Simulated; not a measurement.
BClH3NO···H2

The calculation's input:

```
crystal:
  periodic: [false, false, false]
  atoms:
    - { symbol: B, position_ang: [-0.160745, -0.310148, 0.197407] }
    - { symbol: "N", position_ang: [-0.048083, -0.313709, 1.676269] }
    - { symbol: H, position_ang: [-0.835302, -0.65099, 2.221663] }
    - { symbol: H, position_ang: [0.843996, -0.428153, 2.148098] }
    - { symbol: O, position_ang: [0.880247, -0.182887, -0.681974] }
    - { symbol: H, position_ang: [1.737701, -0.086657, -0.225601] }
    - { symbol: Cl, position_ang: [-1.794476, -0.456672, -0.502787] }
    - { symbol: H, position_ang: [-0.120405, 2.090674, 0.29794] }
    - { symbol: H, position_ang: [-0.162133, 1.840441, 0.964484] }
basis:
  gaussian: { orbitals: "6-31G*" }
hamiltonian:
  xc: pbe
  dispersion: d4
relax:
  f_tol: 0.03
  max_steps: 50
output:
  orbitals: {}
```

Command:

```sh
dft run input.yaml --threads 1 --pin off --max-ram 2048MiB --backend cpu --events-out ev --progress --plain --runs-dir out
```

The fields are those of the run's last geometry, not of the input's.

Computed with RKS PBE-D4/6-31G* in the program.

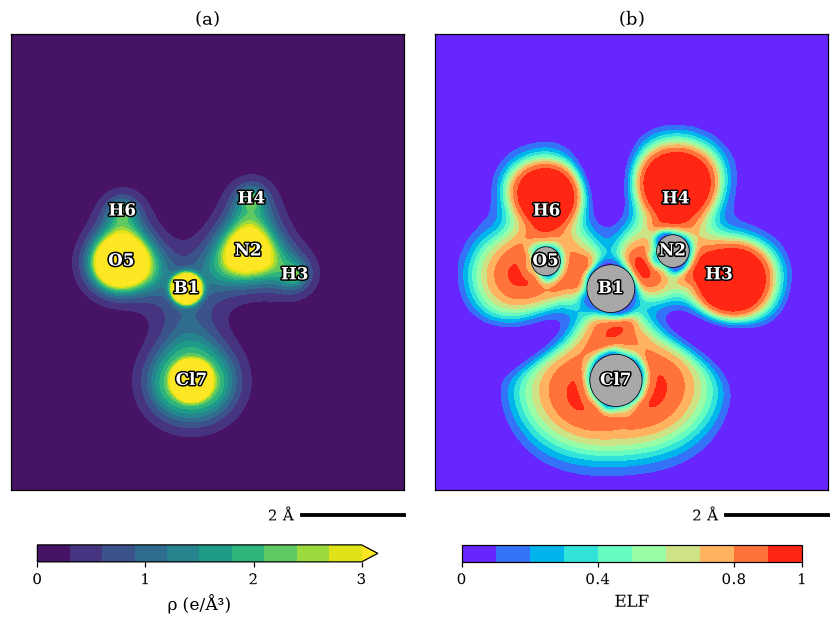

Figure 1. (a) electron density; (b) ELF on the plane of atoms H3, N2 and H4. Grey discs cover the atomic cores in the ELF map.

**Describe what can be read from this map.**

The section cuts through B, N, H, O and Cl sites. B–O (1.37 Å): the density is about 2 e/Å³ at the midpoint; the ELF peaks at about 0.90 between the atoms: a short, strongly polar bond. B–N (1.42 Å): the density is about 1.9 e/Å³ at the midpoint; the ELF peaks at about 0.95 between the atoms (a short, strongly polar bond). B–Cl (1.79 Å): the density is about 1.3 e/Å³ at the midpoint; the ELF peaks at about 0.90 between the atoms, as expected for a polar covalent bond. O–H (0.98 Å): ρ at the midpoint is about 3.5 e/Å³; the ELF climbs to about 1 towards the hydrogen, as it does in any bond to H (an ordinary covalent bond to hydrogen). N–H (1.02 Å): ρ at the midpoint is about 2.8 e/Å³; the ELF climbs to about 1 towards the hydrogen; a covalent bond by its length. The ELF also peaks beside Cl7 and O5, away from the bonds: lone-pair regions.

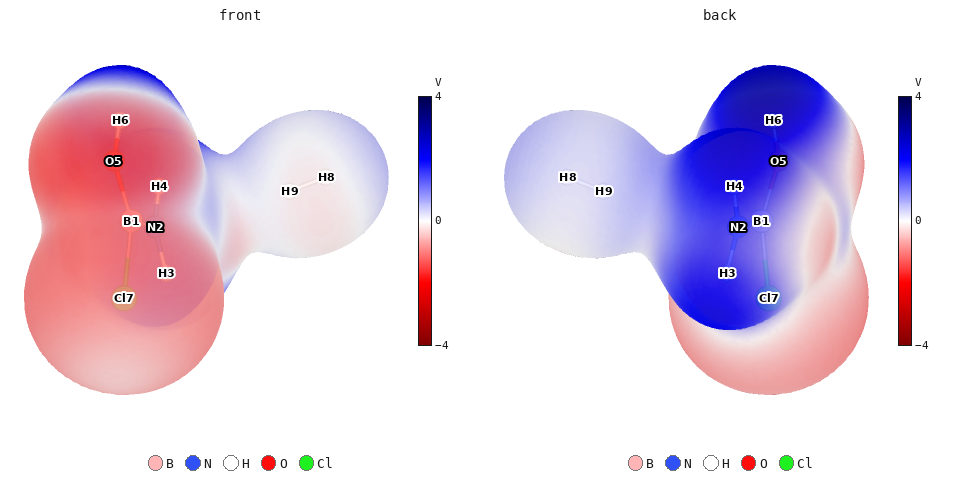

Figure 2. The electrostatic potential painted on the density surface at 0.002 e/bohr³, seen from the front and from behind; red is negative and blue positive.

**Where is the surface potential most negative and most positive?**

The most negative region (about −1.5 V) lies over O5, the most positive (about +2.9 V) over H6. O5 is a likely acceptor of a hydrogen bond.

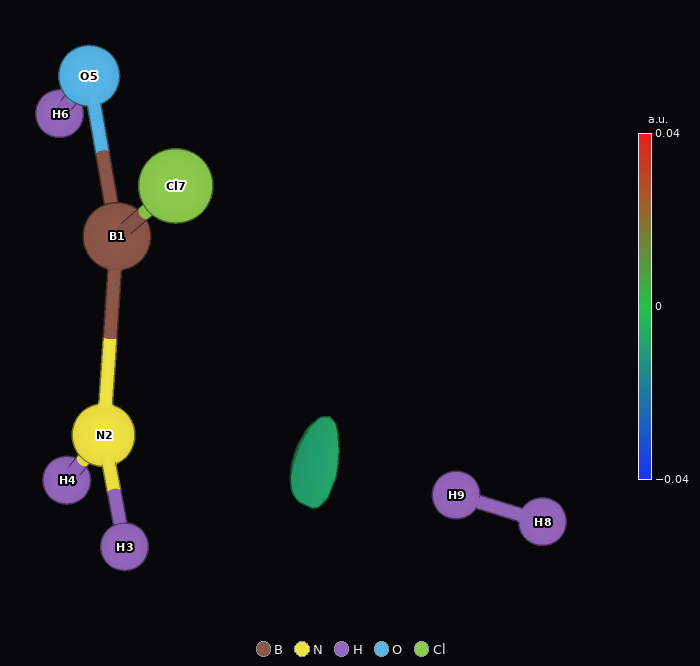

Figure 3. Non-covalent interaction (NCI) plot: the surface where the reduced density gradient is 0.5, for densities under 0.05 a.u., coloured by sign(λ₂)ρ; seen at an oblique angle.

**Which non-covalent interactions does the plot reveal?**

Between H9 on one side and N2 on the other: a weakly attractive contact (blue-green).

Cost: the PBE-D4/6-31G* relaxation behind this (9 atoms in its input) took 56 s of wall time on one thread of Arm Neoverse V2, with a peak memory of 0.15 GiB. The host was shared, and the program was a development build.
